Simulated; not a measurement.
# Photoemission of NH2 on graphene in every 14 sites, part 2 of 4

Wanted: the XPS lines and the band structure of NH2 on graphene in every 14 sites.

DFT, PBEsol, plane-wave PAW, default files, scalar-relativistic.

So far, work function, upper face (eV): step 2 (the plain sheet) 4.34.

## 3. Relaxation

System of this step: H2C14N. The cell holds 17 atoms: 2 H, 1 N and 14 C. Its edges and angles: a = 6.527 Å, b = 6.527 Å, c = 16.398 Å, α = 90.0°, β = 90.0°, γ = 120.0°. It derives from C. How the cell was made: modified sheet; group set above the sheet; group: NH2. Vacuum lies along c.

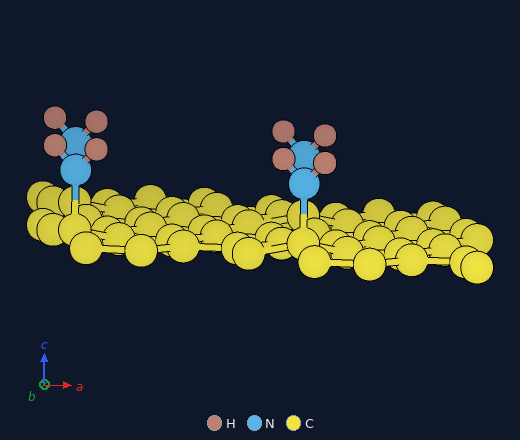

The cell of this step (hydrogen pink, nitrogen blue, carbon yellow). 2×2×1 cells are drawn.

Levels and vacuum steps follow bond lengths, so the atoms are relaxed first. A dipole correction cancels the field between unlike faces.

Contents of input.yaml:

```yaml
crystal:
  lattice:
    - [6.1675, 2.1364846711, 0.0]
    - [-4.934, 4.2729693423, 0.0]
    - [0.0, 0.0, 16.398092539]
  atoms:
    - { symbol: H, position: [0.28550715, 0.195698052, 0.573121082], spin: 0.3 }
    - { symbol: H, position: [0.103592502, 0.286153675, 0.571654865], spin: 0.3 }
    - { symbol: "N", position: [0.194381552, 0.238885304, 0.538029376], spin: 0.3 }
    - { symbol: C, position: [0.190429613, 0.237654781, 0.446899235], spin: 0.3 }
    - { symbol: C, position: [0.095306867, 0.61459336, 0.429403451] }
    - { symbol: C, position: [0.95098511, 0.190719111, 0.428735737], spin: 0.3 }
    - { symbol: C, position: [0.332441033, 0.665232382, 0.428349369], spin: 0.3 }
    - { symbol: C, position: [0.810893974, 0.761973227, 0.428343677] }
    - { symbol: C, position: [0.239134724, 0.044764179, 0.428340144], spin: 0.3 }
    - { symbol: C, position: [0.521290105, 0.904414796, 0.428220025] }
    - { symbol: C, position: [0.61559904, 0.523345846, 0.428056406], spin: 0.3 }
    - { symbol: C, position: [0.050425385, 0.811780321, 0.427901027], spin: 0.3 }
    - { symbol: C, position: [0.664493142, 0.333685798, 0.427872954] }
    - { symbol: C, position: [0.902398033, 0.380223729, 0.427729271], spin: 0.3 }
    - { symbol: C, position: [0.480355619, 0.096480194, 0.427374868], spin: 0.3 }
    - { symbol: C, position: [0.38271049, 0.475641446, 0.427338494], spin: 0.3 }
    - { symbol: C, position: [0.75742679, 0.953851883, 0.426878918], spin: 0.3 }
magnetization:
  spin_polarized: true
kpoints:
  mp_grid: { grid: [6, 6, 1] }
scf:
  occupations: { method: fermi_dirac, width: 0.03 }
  n_extra_bands: 14
hamiltonian:
  xc: pbesol
  pseudopotentials: { kind: paw }
output:
  forces: true
  write_potential: true
  volumetric_format: []
efield:
  axis: 3
  dipole_correction: true
relax:
  f_tol: 0.03
  max_steps: 45
```

Launch:

```console
$ dft run input.yaml --threads 8 --pin off --max-ram 12288MiB --backend cpu --events-out ev --progress --plain --runs-dir out
```

Numbers of over 12 decimals in the logs are rounded to 6 here.

What it wrote:

```text
Warning: the band count 46 (scf.n_extra_bands) hosts the net moment |M| = 3.9000 μB (N_el = 63) but caps the reachable moment at 2·n_bands − N_el = 29.0000 μB, below the 51 bands that the automatic rule leaves for it — a moment growing past the seed, or the majority channel's smearing tail, pins there with fewer empty majority states than that count leaves; raise or omit scf.n_extra_bands unless the cap is intended
[...]
Crystal: 17 atoms, lattice volume = 605.007 Å³
Basis set: ecut = 420 eV, 11731 PW (Γ), exchange–correlation on 90×90×240 points (8 copies of the dense FFT grid, shifted against one another)
Bands: 46, of which v1, the nominal top of the filled ones, is band 32 counted from 1 (31 counted from 0)
Symmetry: 1 space group operations
k-points: 20 of 36 (time reversal used)
[...]
Starting moments: Σ|m| = 3.9 μB on 13 of 17 sites
[...]
SCF iter   1: F=—  HF=-3870.343999 eV  |F-HF|=—  |Δ(HF+E_count)|=         —  Δρ=3.82e-2 (↑2.95e-2 ↓3.82e-2)  dr2=2.43e1  dr2_m=4.57e-1  M=0.832 μB ∫|m|=0.896 μB  β_m=0.30  ethr=3.10e-3  p=0.000 e·Å  D=1.09e-7 V/Å  ΔV_dip=-0.00 eV  dr2_dipole=4.55e-3  V_vac-E_F(+/−)=8.34/8.34 eV  ⟨swp⟩=13.6  Hψ=12788  notcnv=0  defer=58
efield: sawtooth ramp at fractional position 0.9500 (placed from the atoms, in the widest stretch of the axis that holds none; the zero of the levels goes with the place), width 0.1000; the density the first Hamiltonian is built on has a dipole p = 0.000 e·Å; the dipole correction subtracts the counter field D = 1.09e-7 V/Å, which shifts the + side's vacuum level by -0.00 eV against the − side's; the planar-averaged density in the ramp window peaks in size at 9.4e-7 e/Å³
[...]
spin=Collinear: LDOS preconditioning applied to the charge; magnetization (m = ρ↑ − ρ↓) channel mixes plain (no charge-response kernel on spin).
SCF iter   2: F=—  HF=-3864.524084 eV  |F-HF|=—  |Δ(HF+E_count)|=    5.82e0  Δρ=2.39e-2 (↑1.83e-2 ↓2.39e-2)  dr2=9.28e0  dr2_m=2.38e-1  M=0.812 μB ∫|m|=0.853 μB  β_m=0.30  ethr=3.10e-3  p=0.155 e·Å  D=4.65e-2 V/Å  ΔV_dip=-0.76 eV  dr2_dipole=9.10e-4  V_vac-E_F(+/−)=6.42/7.18 eV  ⟨swp⟩=3.2  Hψ=3743  notcnv=0  defer=360  κ⁻¹=1.0e0(r=1)
[...]
SCF iter   7: F=—  HF=-3861.382117 eV  |F-HF|=—  |Δ(HF+E_count)|=   9.68e-3  Δρ=1.51e-3 (↑1.44e-3 ↓1.51e-3)  dr2=8.19e-4  dr2_m=1.18e-2  M=0.838 μB ∫|m|=0.963 μB  β_m=1.11  ethr=8.23e-6  p=0.200 e·Å  D=5.97e-2 V/Å  ΔV_dip=-0.98 eV  dr2_dipole=3.15e-5  V_vac-E_F(+/−)=3.58/4.56 eV  ⟨swp⟩=3.0  Hψ=3012  notcnv=0  defer=341
[...]
spin-set hold released at iteration 7 (site moments contracting): the magnetisation degrees of freedom join the quasi-Newton model from the next iteration; the mixer history was flushed
SCF iter   8: F=—  HF=-3861.395456 eV  |F-HF|=—  |Δ(HF+E_count)|=   1.33e-2  Δρ=5.27e-4 (↑5.06e-4 ↓5.27e-4)  dr2=5.20e-4  dr2_m=1.33e-3  M=0.867 μB ∫|m|=1.111 μB  β_m=0.33  ethr=1.30e-6  p=0.199 e·Å  D=5.94e-2 V/Å  ΔV_dip=-0.97 eV  dr2_dipole=2.92e-5  V_vac-E_F(+/−)=3.58/4.55 eV  ⟨swp⟩=4.3  Hψ=4700  notcnv=0  defer=334
density mixer auto → msr1: a metal under ldos (density of states about μ 0.35 of a free-electron gas's, 50 screened modes)
SCF iter   9: F=—  HF=-3861.397070 eV  |F-HF|=—  |Δ(HF+E_count)|=   1.61e-3  Δρ=4.21e-4 (↑4.16e-4 ↓4.21e-4)  dr2=2.53e-4  dr2_m=9.07e-4  M=0.879 μB ∫|m|=1.156 μB  β_m=0.67  ethr=8.26e-7  p=0.197 e·Å  D=5.90e-2 V/Å  ΔV_dip=-0.97 eV  dr2_dipole=1.59e-5  V_vac-E_F(+/−)=3.58/4.55 eV  ⟨swp⟩=2.6  Hψ=3106  notcnv=0  defer=331
[...]
SCF iter  14: F=-3861.399516 eV  HF=-3861.399516 eV  |F-HF|=7.73e-8  |Δ(HF+E_count)|=   7.64e-7  Δρ=2.21e-6 (↑1.89e-6 ↓2.21e-6)  dr2=1.01e-7  dr2_m=8.27e-9  M=0.918 μB ∫|m|=1.297 μB  ethr=2.73e-10  p=0.193 e·Å  D=5.76e-2 V/Å  ΔV_dip=-0.94 eV  dr2_dipole=2.46e-9  V_vac-E_F(+/−)=3.59/4.53 eV  ⟨swp⟩=9.1  Hψ=11730  notcnv=0
SCF 1 converged in 14 iterations: F = -3861.399516 eV  dr2 = 1.01e-7
[...]
relax step   1: F+E_penalty+E_count = -3861.39951648 eV  Δ(F+E_penalty+E_count) = +0.000e0 eV  max|allowed force component| = 2.667e0 eV/Å  Δτ_max = 0.0000 Å  (14 SCF iters, dr2 threshold 2.25e-5 eV, accepted)
[...]
Starting moments: Σ|m| = 3.9 μB on 13 of 17 sites; this step starts from the density that it was given
[...]
iter 1 solved again at ethr=5.99e-4 eV; its pass at ethr=3.10e-3 eV (dr2=3.77e-1 eV) is discarded
SCF iter   1: F=—  HF=-3861.932831 eV  |F-HF|=—  |Δ(HF+E_count)|=         —  Δρ=5.65e-3 (↑4.87e-3 ↓5.65e-3)  dr2=3.79e-1  dr2_m=4.89e-3  M=0.885 μB ∫|m|=1.258 μB  β_m=1.20  ethr=5.99e-4  p=0.193 e·Å  D=5.76e-2 V/Å  ΔV_dip=-0.94 eV  dr2_dipole=1.42e-3  V_vac-E_F(+/−)=3.60/4.54 eV  ⟨swp⟩=1.2  Hψ=7686  notcnv=0  defer=327
efield: sawtooth ramp at fractional position 0.9500 (handed on by an earlier solve), width 0.1000; the density the first Hamiltonian is built on has a dipole p = 0.193 e·Å; the dipole correction subtracts the counter field D = 5.76e-2 V/Å, which shifts the + side's vacuum level by -0.94 eV against the − side's; the planar-averaged density in the ramp window peaks in size at 1.1e-6 e/Å³
[...]
spin=Collinear: Resta preconditioning applied to the charge; magnetization (m = ρ↑ − ρ↓) channel mixes plain (no charge-response kernel on spin).
SCF iter   2: F=—  HF=-3861.860506 eV  |F-HF|=—  |Δ(HF+E_count)|=   7.23e-2  Δρ=3.13e-3 (↑3.09e-3 ↓3.13e-3)  dr2=9.57e-2  dr2_m=1.24e-4  M=0.862 μB ∫|m|=1.223 μB  β_m=0.40  ethr=5.99e-4  p=0.208 e·Å  D=6.21e-2 V/Å  ΔV_dip=-1.02 eV  dr2_dipole=1.94e-4  V_vac-E_F(+/−)=3.63/4.65 eV  ⟨swp⟩=2.2  Hψ=2497  notcnv=0  defer=328
[...]
SCF iter   7: F=-3861.838262 eV  HF=-3861.838258 eV  |F-HF|=4.69e-6  |Δ(HF+E_count)|=   2.88e-5  Δρ=1.23e-5 (↑1.23e-5 ↓1.10e-5)  dr2=2.19e-6  dr2_m=2.93e-7  M=0.856 μB ∫|m|=1.201 μB  ethr=1.70e-8  p=0.191 e·Å  D=5.71e-2 V/Å  ΔV_dip=-0.94 eV  dr2_dipole=1.24e-9  V_vac-E_F(+/−)=3.66/4.60 eV  ⟨swp⟩=8.2  Hψ=13543  notcnv=0
the starting moments were not kept: 7 of 13 ended reversed and 4 kept their direction, counting a site from 0.1 of the cell's largest site moment. The largest reversed, site 11 (counted from 0, in the order of the report's site_moments_mub), started with +0.3 μB and closes at -1.7e-2 μB in its sphere.
SCF 2 converged in 7 iterations: F = -3861.838262 eV  dr2 = 2.19e-6
[...]
relax step   2: F+E_penalty+E_count = -3861.83826238 eV  Δ(F+E_penalty+E_count) = -4.387e-1 eV  max|allowed force component| = 9.850e-1 eV/Å  Δτ_max = 0.1003 Å  (7 SCF iters, dr2 threshold 1.00e-4 eV, accepted)
SCF iter   1: F=—  HF=-3861.970451 eV  |F-HF|=—  |Δ(HF+E_count)|=         —  Δρ=2.51e-3 (↑2.17e-3 ↓2.51e-3)  dr2=7.28e-2  dr2_m=1.76e-3  M=0.849 μB ∫|m|=1.190 μB  β_m=1.20  ethr=1.74e-3  p=0.191 e·Å  D=5.71e-2 V/Å  ΔV_dip=-0.94 eV  dr2_dipole=3.42e-5  V_vac-E_F(+/−)=3.67/4.60 eV  ⟨swp⟩=4.3  Hψ=4985  notcnv=0  defer=334
[...]
SCF iter   7: F=-3861.954383 eV  HF=-3861.954382 eV  |F-HF|=9.25e-7  |Δ(HF+E_count)|=   4.40e-6  Δρ=6.67e-6 (↑5.62e-6 ↓6.67e-6)  dr2=5.16e-7  dr2_m=1.24e-7  M=0.838 μB ∫|m|=1.175 μB  ethr=3.54e-9  p=0.184 e·Å  D=5.51e-2 V/Å  ΔV_dip=-0.90 eV  dr2_dipole=2.16e-8  V_vac-E_F(+/−)=3.72/4.62 eV  ⟨swp⟩=8.0  Hψ=12543  notcnv=0
[...]
SCF 3 converged in 7 iterations: F = -3861.954383 eV  dr2 = 5.16e-7
[...]
relax step   3: F+E_penalty+E_count = -3861.95438282 eV  Δ(F+E_penalty+E_count) = -1.161e-1 eV  max|allowed force component| = 4.328e-1 eV/Å  Δτ_max = 0.0737 Å  (7 SCF iters, dr2 threshold 6.06e-5 eV, accepted)
[...]
relax step   4: F+E_penalty+E_count = -3862.02283309 eV  Δ(F+E_penalty+E_count) = -6.845e-2 eV  max|allowed force component| = 1.314e0 eV/Å  Δτ_max = 0.1515 Å  (7 SCF iters, dr2 threshold 2.56e-5 eV, accepted)
[...]
relax step   5: F+E_penalty+E_count = -3862.12492211 eV  Δ(F+E_penalty+E_count) = -1.021e-1 eV  max|allowed force component| = 5.132e-1 eV/Å  Δτ_max = 0.1096 Å  (6 SCF iters, dr2 threshold 1.00e-4 eV, accepted)
[...]
relax step   6: F+E_penalty+E_count = -3862.15464332 eV  Δ(F+E_penalty+E_count) = -2.972e-2 eV  max|allowed force component| = 2.165e-1 eV/Å  Δτ_max = 0.1072 Å  (7 SCF iters, dr2 threshold 4.02e-5 eV, accepted)
[...]
relax step   7: F+E_penalty+E_count = -3862.15734914 eV  Δ(F+E_penalty+E_count) = -2.706e-3 eV  max|allowed force component| = 7.146e-2 eV/Å  Δτ_max = 0.0330 Å  (8 SCF iters, dr2 threshold 7.15e-6 eV, accepted)
SCF iter   1: F=—  HF=-3862.158583 eV  |F-HF|=—  |Δ(HF+E_count)|=         —  Δρ=3.53e-4 (↑2.69e-4 ↓3.53e-4)  dr2=1.25e-3  dr2_m=4.35e-5  M=0.931 μB ∫|m|=1.325 μB  β_m=1.20  ethr=1.76e-5  p=0.077 e·Å  D=2.32e-2 V/Å  ΔV_dip=-0.38 eV  dr2_dipole=2.86e-7  V_vac-E_F(+/−)=4.17/4.55 eV  ⟨swp⟩=2.3  Hψ=3973  notcnv=0  defer=358
[...]
SCF iter   9: F=-3862.158231 eV  HF=-3862.158231 eV  |F-HF|=1.33e-10  |Δ(HF+E_count)|=   1.48e-9  Δρ=3.21e-7 (↑1.22e-7 ↓3.21e-7)  dr2=7.88e-10  dr2_m=1.75e-10  M=0.933 μB ∫|m|=1.328 μB  ethr=1.04e-12  p=0.079 e·Å  D=2.35e-2 V/Å  ΔV_dip=-0.39 eV  dr2_dipole=2.00e-12  V_vac-E_F(+/−)=4.16/4.55 eV  ⟨swp⟩=4.7  Hψ=9553  notcnv=0
[...]
SCF 8 converged in 9 iterations: F = -3862.158231 eV  dr2 = 7.88e-10
relax step   8: F+E_penalty+E_count = -3862.15823123 eV  Δ(F+E_penalty+E_count) = -8.821e-4 eV  max|allowed force component| = 1.739e-2 eV/Å  Δτ_max = 0.0109 Å  (9 SCF iters, accepted)
NSCF: frozen V_eff on 20 k-points
the band table was solved once a step of the walk had ended and its energy, with any forces and stress, was formed, with the checks that follow a solve (14903 applications of the Hamiltonian). They found nothing against the state; the energy, forces and stress were not computed again (output.eigenvalues in the input reference)
[...]
SCF converged after 9 iterations
Magnetization: 0.9332 μB (31.9666 up, 31.0334 down)
Absolute magnetization: 1.3278 μB (∫|ρ↑−ρ↓|, with the PAW one-centre terms)
[...]
Per-site moments (μB) at R_I (Å): [(0.000497108, 0.423980), (0.000517535, 0.423971), (0.027689, 0.423971), (-0.0097858, 0.619727), (0.055727, 0.584487), (0.075244, 0.580178), (-0.016855, 0.581825), (0.056949, 0.584125), (0.075805, 0.580666), (0.022458, 0.586962), (-0.018359, 0.582421), (-0.018718, 0.580848), (0.057601, 0.584890), (-0.018209, 0.581212), (-0.016878, 0.580666), (0.076298, 0.581825), (-0.017033, 0.580178)]
Free energy (F): -3862.158231 eV
[...]
Internal energy: -3862.154589 eV  (E = F + TS)
E sigma→0 (E₀):  -3862.156410 eV
Entropy (-TS):   -0.003642 eV (-0.214 meV/atom)
Fermi energy:    -1.831538 eV
Dipole field:    D = 0.023490 V/Å  (p = 0.078537 e·Å, saw-weighted, corrected)
Work function:   Φ+ = 4.1632 eV   Φ− = 4.5484 eV
Levels:          The Fermi level and band energies are counted from a zero that moves with the ramp; work functions are not
[...]
--- Forces (eV/Å), atoms counted from 1 ---
  atom   1  H     -0.00024713    -0.00292419     0.00117414
  atom   2  H      0.00036121    -0.00052625     0.00218257
  atom   3  N     -0.00023719     0.01331980    -0.00014810
  atom   4  C      0.00153425    -0.01739391     0.00241031
  atom   5  C      0.00336763     0.00251220     0.00133079
  atom   6  C     -0.00336517     0.00072828    -0.00506044
  atom   7  C     -0.00222050     0.00713585    -0.00190160
  atom   8  C     -0.00353955    -0.00533396    -0.00166312
  atom   9  C      0.00283976     0.00102097    -0.00474413
  atom  10  C     -0.00040528    -0.00320954     0.00409300
  atom  11  C      0.00187895     0.00332444     0.00225072
  atom  12  C      0.00078737     0.00303359     0.00033047
  atom  13  C     -0.00215584     0.00255646     0.00223149
  atom  14  C     -0.00021487    -0.00470917    -0.00070539
  atom  15  C      0.00103696    -0.00386013    -0.00270572
  atom  16  C      0.00318052     0.00449732     0.00504252
  atom  17  C     -0.00260043    -0.00017259    -0.00406891
  max |Σ_I F_I| component: 4.86e-5 eV/Å
--- Band table (eV; the first three rows and the last of 40) ---
  k-point 0 ↑: bands = [... 28 lower, -4.5593, -4.5139, -3.6689, -2.2810, 1.3210, 2.0632, 2.1250, 2.2047, ... 10 higher]
  k-point 1 ↑: bands = [... 28 lower, -4.6221, -4.4922, -3.7257, -2.1893, 0.9238, 1.3003, 1.4598, 2.0529, ... 10 higher]
  k-point 2 ↑: bands = [... 28 lower, -4.2842, -3.9314, -3.5521, -2.0700, -0.0130, 0.4621, 1.6947, 1.9098, ... 10 higher]
  k-point 19 ↓: bands = [... 28 lower, -3.9148, -3.6330, -3.0708, -1.6023, -0.1232, 0.1420, 1.7743, 2.5015, ... 10 higher]
--- Relaxed structure (8 steps of the walk, 8 accepted, 0 SCFs on fresh bases) ---
  F+E_penalty+E_count = -3862.15823123 eV   max|allowed force component| = 1.739e-2 eV/Å
  atoms:
    - { symbol: H, position: [0.339723, 0.256919, 0.567477] }
    - { symbol: H, position: [0.148902, 0.352488, 0.567544] }
    - { symbol: N, position: [0.175945, 0.219335, 0.546729] }
    - { symbol: C, position: [0.184063, 0.229711, 0.454617] }
    - { symbol: C, position: [0.089357, 0.610966, 0.426805] }
    - { symbol: C, position: [0.941423, 0.181269, 0.430940] }
    - { symbol: C, position: [0.328064, 0.658578, 0.425955] }
    - { symbol: C, position: [0.803527, 0.754253, 0.427322] }
    - { symbol: C, position: [0.232665, 0.035686, 0.430855] }
    - { symbol: C, position: [0.517664, 0.896642, 0.423413] }
    - { symbol: C, position: [0.613366, 0.517938, 0.427335] }
    - { symbol: C, position: [0.043097, 0.801186, 0.427552] }
    - { symbol: C, position: [0.660185, 0.325224, 0.426939] }
    - { symbol: C, position: [0.896686, 0.371082, 0.427434] }
    - { symbol: C, position: [0.468821, 0.086326, 0.426195] }
    - { symbol: C, position: [0.377982, 0.472142, 0.430685] }
    - { symbol: C, position: [0.755902, 0.945353, 0.426452] }
```

Elapsed: 4.2 min, on 8 threads of Arm Neoverse N1, shared host; peak memory 1.9 GiB.

The steps of the relaxation:

```
step  energy less that of the first step (eV)  largest force component (eV/Å)
   1                                   0.0000                          2.6665
   2                                  -0.4387                          0.9850
   3                                  -0.5549                          0.4328
   4                                  -0.6233                          1.3143
   5                                  -0.7254                          0.5132
   6                                  -0.7551                          0.2165
   7                                  -0.7578                          0.0715
   8                                  -0.7587                          0.0174
```

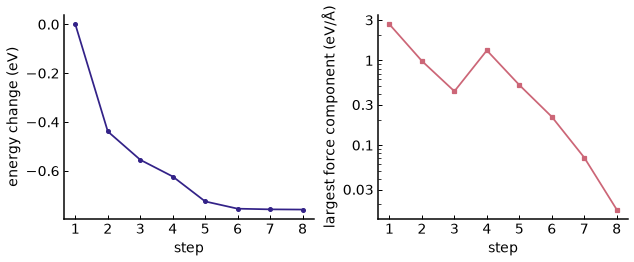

Energy and largest force along the relaxation.

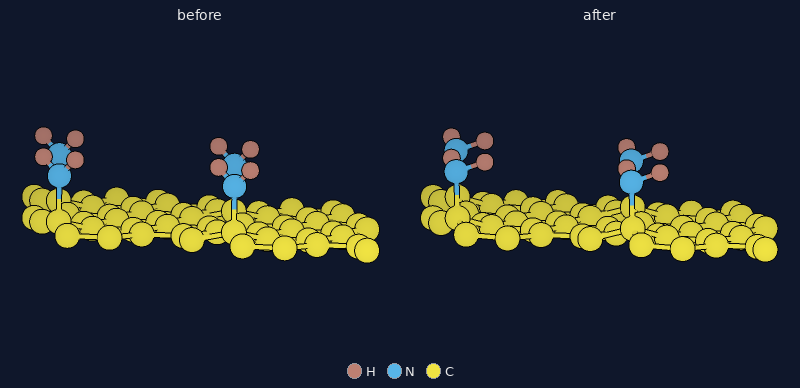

Before and after, at one scale.

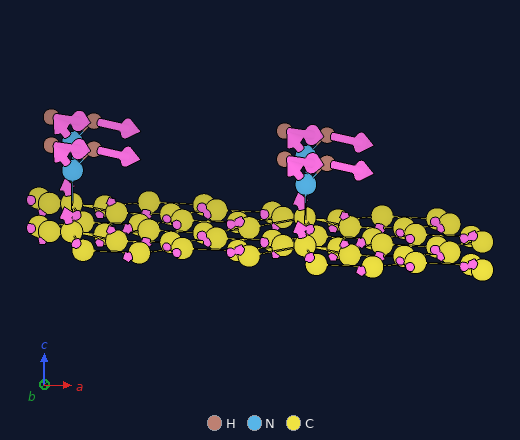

Displacements in the relaxation, exaggerated; the longest in the cell stands for 0.39 Å. 2×2×1 cells are drawn.

The atoms that moved most (Å):

```
atom      dx      dy      dz  length
  H1   0.032   0.377  -0.093   0.390
  H2  -0.048   0.380  -0.067   0.389
  N3  -0.017  -0.123   0.143   0.189
  C4   0.000  -0.048   0.127   0.135
 C10   0.016  -0.041  -0.079   0.090
 C15  -0.021  -0.068  -0.019   0.074
  C6  -0.012  -0.061   0.036   0.072
  C9   0.005  -0.053   0.041   0.067
```

Numbers from this step:

| Quantity | Value |
| --- | --- |
| free energy | -3862.1582 eV |
| energy at zero smearing | -3862.1564 eV |
| smearing term TS | 0.003642 eV |
| Fermi energy | -1.832 eV |
| magnetization | 0.9332 μB |
| absolute magnetization | 1.328 μB |
| symmetry operations | 1 |
| work function, upper face | 4.163 eV |
| work function, lower face | 4.548 eV |

The relaxation ends 45 meV an atom lower, with a largest force component of 0.017 eV/Å.

[end of part 2 of 4]

[Logs are printed without paths, hosts, clocks, repeated set-up lines and the standing remarks that a program may print on its own settings, such as how far it seeks lower states.]

[Hosts, paths, dates, database ids (printed as entryN), source tags and the programs' standing remarks are cut or masked in the printed files.]

[Maps of the electrostatic potential energy from the program leave out the sawtooth potential of an applied field or a dipole correction, so their vacuum need not be flat; work functions include it.]
